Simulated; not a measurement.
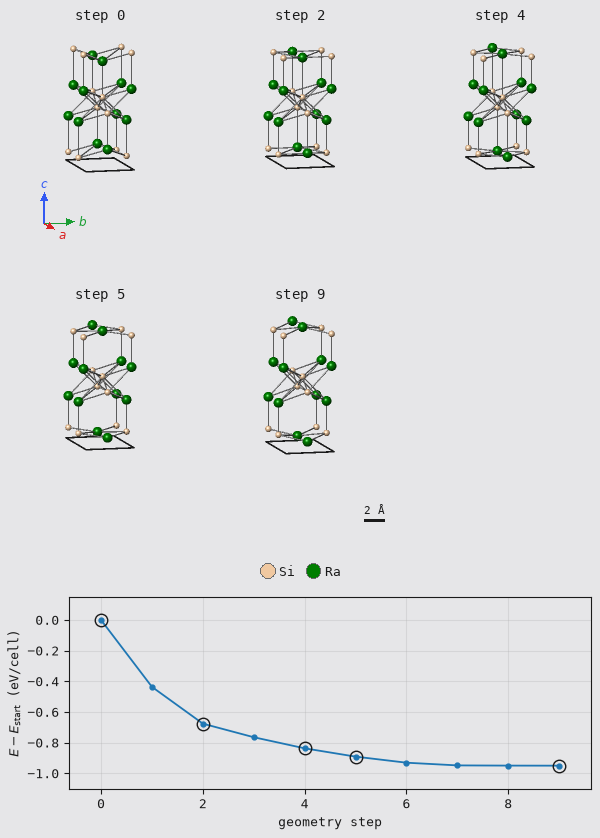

Frames of a relaxation of a slab of composition RaSi (cut from the Cmcm phase), marked on the history of the run. A ball-and-stick model of the 2 × 1 repeat of the cell, outlined in the plane, without the vacuum, seen slightly off an axis.

The slab is the (0 1 0) face of RaSi.

Computed with DFT PBE, scalar-relativistic, plane waves, PAW.

The input:
```yaml
crystal:
  lattice:
    - [4.1955360445, 0.0, 0.0]
    - [0.0, 5.1610553966, 0.0]
    - [0.0, 0.0, 26.156306995]
  atoms:
    - { symbol: Si, position: [0.25, 0.0, 0.2867377264] }
    - { symbol: Ra, position: [0.75, 0.5, 0.3280104766] }
    - { symbol: Ra, position: [0.25, 0.0, 0.4320172556] }
    - { symbol: Si, position: [0.75, 0.5, 0.4732900057] }
    - { symbol: Si, position: [0.25, 0.5, 0.5267099943] }
    - { symbol: Ra, position: [0.75, 0.0, 0.5679827444] }
    - { symbol: Ra, position: [0.25, 0.5, 0.6719895234] }
    - { symbol: Si, position: [0.75, 0.0, 0.7132622736] }
basis:
  ecutwfc: 600
  ecutrho_ratio: 5
kpoints:
  mp_grid: { grid: [8, 7, 1] }
hamiltonian:
  xc: pbe
scf:
  occupations: { method: gaussian, width: 0.1 }
output:
  forces: true
  eigenvalues: true
  write_density: true
  write_potential: true
  elf: true
  volumetric_format: npy
relax:
  adjacent_minimum: "off"
  f_tol: 0.02
  max_steps: 60
efield:
  axis: 3
  dipole_correction: true
  ramp_width: 0.04
```

Launched with:
```bash
dft run input.yaml --threads 2 --pin off --max-ram 5632MiB --backend cpu --events-out ev --progress --plain --runs-dir out
```

What happens along the run?

Answer. Over 9 geometry steps the energy falls by 0.949 eV per cell of the calculation. The largest force component goes from 0.81 to 0.0024 eV/Å. The largest moves relative to the structure's centre, 1.38 Å, are those of Ra2 and Ra7. Ra2 goes along the normal (−c). Largest moves by element: Ra 1.38 Å, Si 0.21 Å. The cell doesn't change. Near-neighbour distances that change, for instance: Ra2–Si4 3.800 → 5.207 Å, Ra6–Si8 3.800 → 3.376 Å, Ra3–Si5 3.577 → 3.710 Å, Ra7–Si8 3.496 → 3.364 Å. Near contacts open: Ra2–Si4 (3.80 → 5.21 Å), Si5–Ra7 (3.80 → 5.21 Å). Among the angles between lasting bonds that change: Ra2–Si1–Ra3 72.0° → 98.7°, Ra2–Si1–Ra2 144.0° → 162.6°, Si1–Ra2–Si1 144.0° → 162.6°. From step 0 to 2: Ra atoms move most (0.38 Å), energy −0.676 eV per cell of the calculation. From step 2 to 4: Ra atoms move most (0.40 Å), energy −0.161 eV per cell of the calculation. From step 4 to 5: Ra atoms move most (0.20 Å), energy −54.2 meV per cell of the calculation. From step 5 to 9: Ra atoms move most (0.41 Å), energy −58.9 meV per cell of the calculation.

```csv
step,"E − E(0), meV/atom","largest force component, eV/Å"
0,0.00,0.8144
1,-54.50,0.4689
2,-84.44,0.2810
3,-95.50,0.1709
4,-104.54,0.1398
5,-111.31,0.1022
6,-116.26,0.0673
7,-118.45,0.0547
8,-118.62,0.0251
9,-118.68,0.0024
```

The PBE relaxation behind this (8 atoms in its input) took 16 min on 2 threads of Arm Neoverse V1, with a peak memory of 2.2 GiB. The host was shared, so the time is rough. The program was a development build.
